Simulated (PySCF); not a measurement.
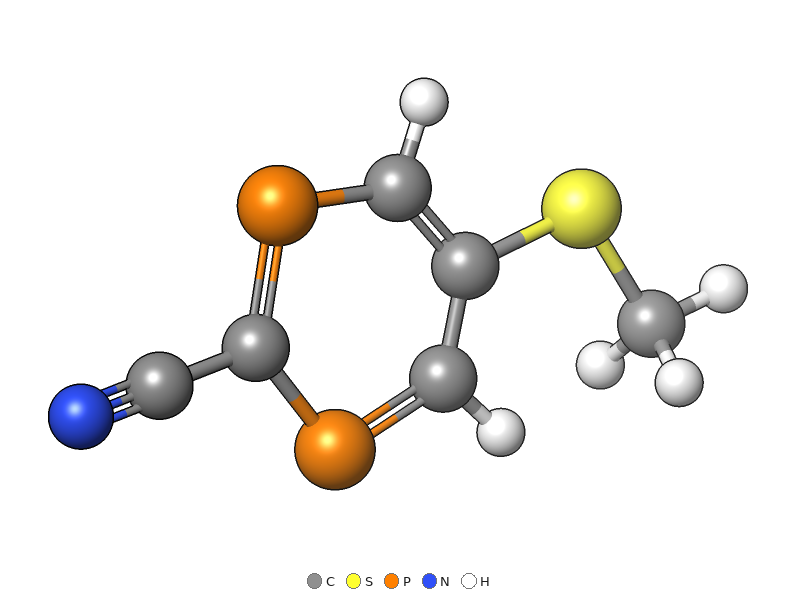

Ball-and-stick drawing of a structure. Double and triple bonds are drawn as two and three sticks.

The geometry was computed by an optimisation with PBE0-D3(BJ)/def2-SVP. No frequency run is at hand to confirm it as a minimum.

Describe the molecule.

The molecule is C₆H₅NP₂S. SMILES: `CSc1cpc(C#N)pc1`. Independent rings (smallest set): 1 of 6 members, 1 of them aromatic. Among its groups: nitrile, thioether. Coordination: 1 C tetrahedral; 1 S bent; 4 C trigonal planar; 2 P bent; 1 C linear.

The parts below concern this one geometry. Atoms keep their numbers from picture to picture.

### Electronic properties

No frequency run is at hand to confirm it as a minimum. Properties computed with CAM-B3LYP/def2-SVPD, gas phase (PySCF 2.14.0). Excitations: vertical, linear response.

Estimate the dipole moment.

7.11 D.

What is the HOMO energy (Kohn–Sham orbital)?

−8.20 eV.

Estimate the LUMO energy (Kohn–Sham orbital).

−1.80 eV.

What is the brightest of the 10 lowest singlets?

5.02 eV.

### Charges

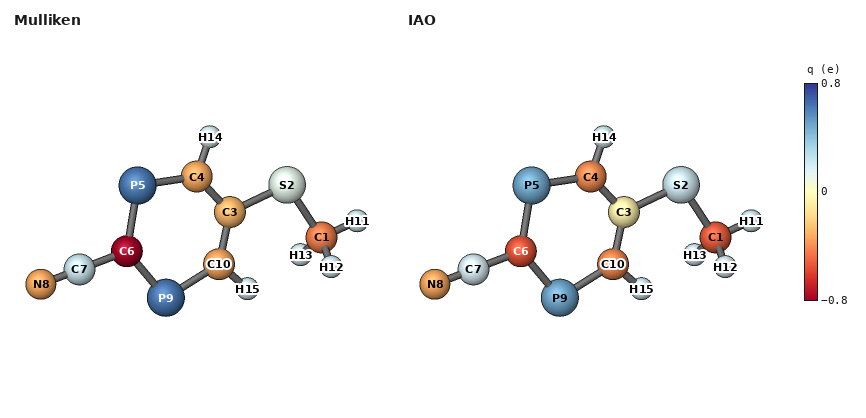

Atomic charges of one calculation by 2 schemes, on one colour scale. No frequency run is at hand to confirm it as a minimum. Method: PBE0/pcSseg-1 in acetonitrile (IEF-PCM) (PySCF 2.14.0).

On which atom do the schemes disagree most?

On C6 (from −0.78 to −0.54 e).

List the charges (e), one line for each set of equivalent atoms. Atoms whose distances differ by more than 0.02 Å in this geometry are listed apart.

```json
{"atom": "C1", "Mulliken": "−0.43", "IAO": "−0.51"}
{"atom": "S2", "Mulliken": "0.12", "IAO": "0.21"}
{"atom": "C3", "Mulliken": "−0.28", "IAO": "−0.06"}
{"atom": "C4", "Mulliken": "−0.32", "IAO": "−0.40"}
{"atom": "P5", "Mulliken": "0.61", "IAO": "0.48"}
{"atom": "C6", "Mulliken": "−0.78", "IAO": "−0.54"}
{"atom": "C7", "Mulliken": "0.21", "IAO": "0.16"}
{"atom": "N8", "Mulliken": "−0.33", "IAO": "−0.33"}
{"atom": "P9", "Mulliken": "0.62", "IAO": "0.49"}
{"atom": "C10", "Mulliken": "−0.34", "IAO": "−0.40"}
{"atom": "H11", "Mulliken": "0.19", "IAO": "0.19"}
{"atom": "H12", "Mulliken": "0.18", "IAO": "0.17"}
{"atom": "H13", "Mulliken": "0.18", "IAO": "0.17"}
{"atom": "H14", "Mulliken": "0.17", "IAO": "0.19"}
{"atom": "H15", "Mulliken": "0.18", "IAO": "0.19"}
```

### Quadrupole coupling

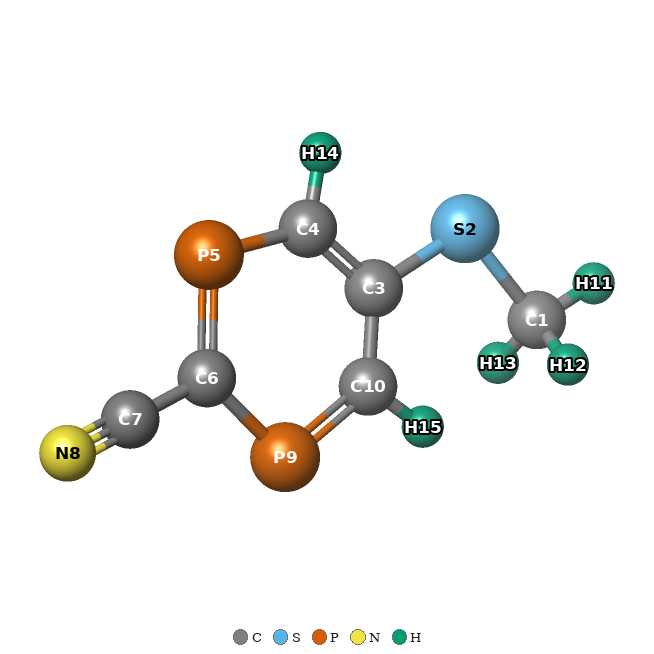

No frequency run is at hand to confirm it as a minimum. Electric field gradients from the ground-state density, PBE0/pcSseg-1 in acetonitrile (IEF-PCM) (PySCF 2.14.0), non-relativistic apart from any core potentials.

Give the largest field-gradient component, the quadrupole coupling constant and the asymmetry for 33S at S2 (Q = −67.81 mb), 14N at N8 (Q = 20.44 mb), 2H at H11 (Q = 2.86 mb), 2H at H12 (Q = 2.86 mb).

```
atom  V_zz (a.u.)  e²qQ/h (MHz)     η
  S2       −2.452          39.1  0.86
  N8       −0.817         −3.92  0.17
 H11        0.289         0.194  0.07
 H12        0.285         0.192  0.03
```

### Polarisability

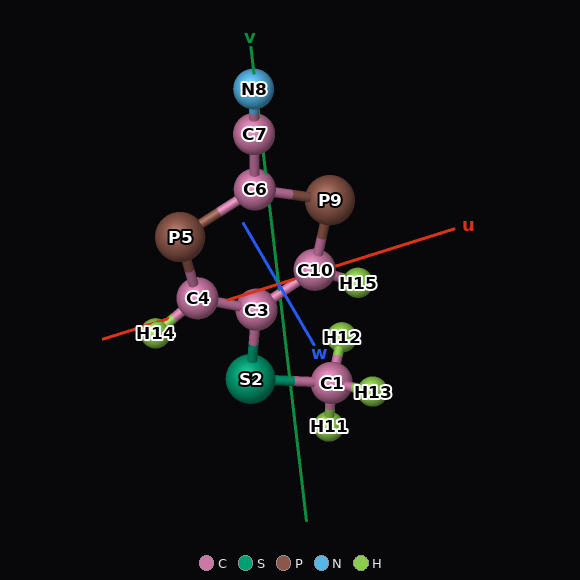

The lines u, v and w are the principal axes of the static dipole polarisability. No frequency run is at hand to confirm it as a minimum. Level of theory: CAM-B3LYP/def2-SVPD in acetonitrile (IEF-PCM) (PySCF 2.14.0).

Along which axis is the molecule most polarisable, and along which least?

Most along v (nearly parallel to the C6–C7 bond), least along w.

Give the three principal values.

u 228.5, v 344.1, w 127.4 bohr³; mean 233.3, anisotropy 187.8 bohr³.

Mulliken values depend strongly on the basis set and can even reverse the polarity of a bond.

Wall-clock times with 15 atoms in the input: PBE0/pcSseg-1 NMR shielding, 90 s; PBE0-D3(BJ)/def2-SVP geometry optimisation, 3.4 min; TDDFT CAM-B3LYP/def2-SVPD (2 runs), 2.2 to 14 min each. They ran on one thread of Arm Neoverse N1. Each time covers all that its run computed. The hosts were shared, so the times are rough.
